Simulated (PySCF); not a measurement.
# Geometry relaxation of CH4BrFGe

The run: geometry relaxation of CH4BrFGe. Method and program: PBE0-D3(BJ)/def2-SVP geometry optimisation, gas phase (PySCF 2.14.0).

It belongs to a series of runs on one base structure; here: terminal Ge group replaced by H.

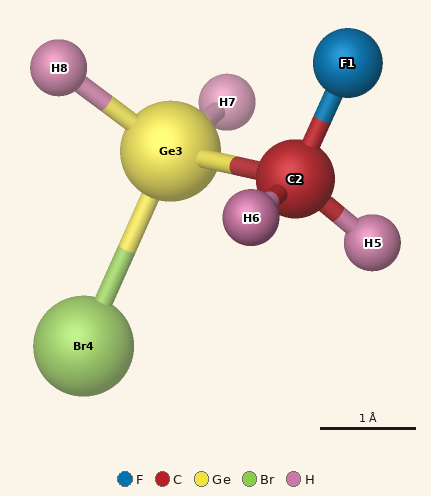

Figure 1. The input geometry (ball-and-stick view, seen at a tilt; atoms are numbered from 1 in the order of the input). Sticks mark near contacts.

## Input
```
{"job": {"xc": "PBE0", "basis": "def2-SVP", "d3": "d3bj", "grid": 1, "shake": 0.01, "kind": "geom"}, "charge": 0, "multiplicity": 1}
F     -1.766690    -0.642630     0.763420
C     -1.030250     0.276800     0.051510
Ge     0.844530    -0.361840     0.015180
Br     2.049580     1.202230    -1.167420
H     -1.455260     0.345720    -0.962530
H     -1.127060     1.257390     0.547860
H      1.038370    -1.679090    -0.692620
H      1.501910    -0.417720     1.392130
```

The first line tells a small driver script what to run in PySCF; the rest is the geometry in Å.

Command:
```bash
OMP_NUM_THREADS=1 python <driver script> task.json out
```

## Output
```
step   0  E = -4790.15847278  max force = 0.009230
step   1  E = -4790.15808396  max force = 0.009942
step   2  E = -4790.15937113  max force = 0.002309
step   3  E = -4790.15965339  max force = 0.000983
step   4  E = -4790.15971326  max force = 0.000882
step   5  E = -4790.15971703  max force = 0.000448
optimisation converged
```

## Trajectory as extended XYZ (Å, eV, eV/Å), 6 frames, from step=0 to step=5
```
8
Properties=species:S:1:pos:R:3:forces:R:3 step=0 energy=-130346.85130
F    -1.7667   -0.6426    0.7634   -0.0374  -0.1384   0.1117
C    -1.0303    0.2768    0.0515   -0.0872  -0.2394   0.1561
Ge    0.8445   -0.3618    0.0152   -0.1177   0.4746   0.1714
Br    2.0496    1.2022   -1.1674    0.1002   0.2148  -0.1927
H    -1.4553    0.3457   -0.9625    0.1650   0.0991  -0.0901
H    -1.1271    1.2574    0.5479    0.1953   0.0306  -0.1114
H     1.0384   -1.6791   -0.6926   -0.1160  -0.4469  -0.2657
H     1.5019   -0.4177    1.3921   -0.1021   0.0055   0.2207
8
Properties=species:S:1:pos:R:3:forces:R:3 step=1 energy=-130346.84072
F    -1.6860   -1.0507    0.3065    0.0431   0.1295   0.0096
C    -0.9806   -0.0600   -0.3420   -0.1374  -0.0137  -0.1600
Ge    0.8262    0.0037    0.4242    0.1315  -0.5113  -0.4454
Br    1.9772    1.6691   -0.7063   -0.0733  -0.0082   0.0921
H    -0.8972   -0.3232   -1.4155    0.0512   0.0886   0.1649
H    -1.5060    0.9040   -0.2700   -0.0981   0.0135   0.0814
H     1.4294   -1.3645    0.0057    0.1325   0.2584   0.2349
H     0.9135    0.2680    1.9289   -0.0495   0.0431   0.0223
8
Properties=species:S:1:pos:R:3:forces:R:3 step=2 energy=-130346.87574
F    -1.6967   -1.0441    0.3080    0.0042  -0.0041  -0.0205
C    -0.9899   -0.0635   -0.3493    0.0064   0.0074   0.0204
Ge    0.8322   -0.0251    0.3967   -0.0267  -0.1180  -0.1187
Br    1.9555    1.6799   -0.6886   -0.0294   0.0388   0.0037
H    -0.9171   -0.3113   -1.4215   -0.0358   0.0037  -0.0141
H    -1.5117    0.9028   -0.2534    0.0625   0.0095   0.0442
H     1.5193   -1.3539    0.0391    0.0612   0.0495   0.0558
H     0.8849    0.2616    1.9006   -0.0424   0.0132   0.0292
8
Properties=species:S:1:pos:R:3:forces:R:3 step=3 energy=-130346.88343
F    -1.7061   -1.0388    0.3056   -0.0112  -0.0163  -0.0172
C    -0.9898   -0.0664   -0.3522    0.0284  -0.0505  -0.0098
Ge    0.8337   -0.0435    0.3834    0.0008   0.0216   0.0345
Br    1.9403    1.6780   -0.6935   -0.0214   0.0366  -0.0044
H    -0.9386   -0.3018   -1.4283   -0.0413   0.0069  -0.0156
H    -1.4861    0.9102   -0.2328    0.0398   0.0217   0.0203
H     1.5686   -1.3509    0.0616    0.0240  -0.0191  -0.0036
H     0.8544    0.2595    1.8878   -0.0190  -0.0009  -0.0041
8
Properties=species:S:1:pos:R:3:forces:R:3 step=4 energy=-130346.88506
F    -1.7137   -1.0373    0.3011   -0.0010  -0.0072  -0.0143
C    -0.9877   -0.0707   -0.3545    0.0141  -0.0453  -0.0063
Ge    0.8360   -0.0516    0.3805    0.0114   0.0206   0.0249
Br    1.9284    1.6787   -0.6992   -0.0200   0.0233   0.0100
H    -0.9533   -0.2956   -1.4336   -0.0117   0.0078  -0.0046
H    -1.4649    0.9136   -0.2197    0.0119   0.0116   0.0049
H     1.5941   -1.3501    0.0735   -0.0014  -0.0103  -0.0113
H     0.8376    0.2594    1.8836   -0.0033  -0.0005  -0.0034
8
Properties=species:S:1:pos:R:3:forces:R:3 step=5 energy=-130346.88516
F    -1.7163   -1.0376    0.2984    0.0044  -0.0059  -0.0138
C    -0.9862   -0.0727   -0.3550    0.0010  -0.0192   0.0032
Ge    0.8366   -0.0526    0.3819    0.0106  -0.0015   0.0028
Br    1.9234    1.6786   -0.7021   -0.0161   0.0230   0.0172
H    -0.9552   -0.2934   -1.4350    0.0005   0.0036  -0.0019
H    -1.4581    0.9140   -0.2162    0.0006   0.0021  -0.0004
H     1.5974   -1.3501    0.0751   -0.0017  -0.0029  -0.0046
H     0.8349    0.2601    1.8845    0.0007   0.0008  -0.0025
```

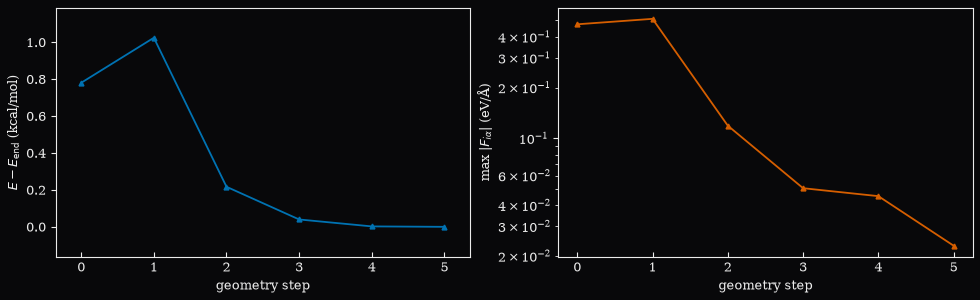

Figure 2. Progress of the relaxation, step by step (steps are counted from 0).

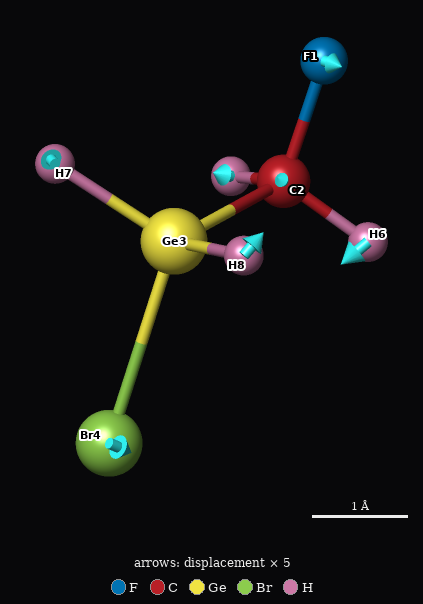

Figure 3. The starting structure with the displacements as teal arrows, magnified 5 times (ball-and-stick view, seen at a tilt). The two geometries are laid on each other by the best rigid fit. The energy falls by 0.78 kcal/mol in 5 geometry steps. Largest force component: 0.47 eV/Å at the start, 0.023 eV/Å at the end. The atom that moves furthest after the best rigid fit is H6 (0.075 Å). By element the largest moves are H 0.075 Å, Br 0.067 Å, F 0.049 Å, C 0.025 Å, Ge 0.007 Å. Among the contacts that change: Ge3–H7 1.508 → 1.535 Å, C2–Ge3 1.981 → 1.966 Å, Ge3–Br4 2.302 → 2.314 Å, Ge3–H8 1.527 → 1.535 Å. Among the angles that change: Br4–Ge3–H8 105.2° → 107.9°, C2–Ge3–H7 114.3° → 112.1°. (Atoms are counted from 1 in the order of the input.)

## Key numbers

- outcome: converged
- total energy: −4790.159717 hartree
- dipole moment: 0.54 D
- point group: C1
- hardware: 1 CPU thread, shared host
- wall time: 42 s
- peak memory: 0.44 GiB

Hardware: one thread of Arm Neoverse V1. The machine was shared with other jobs.
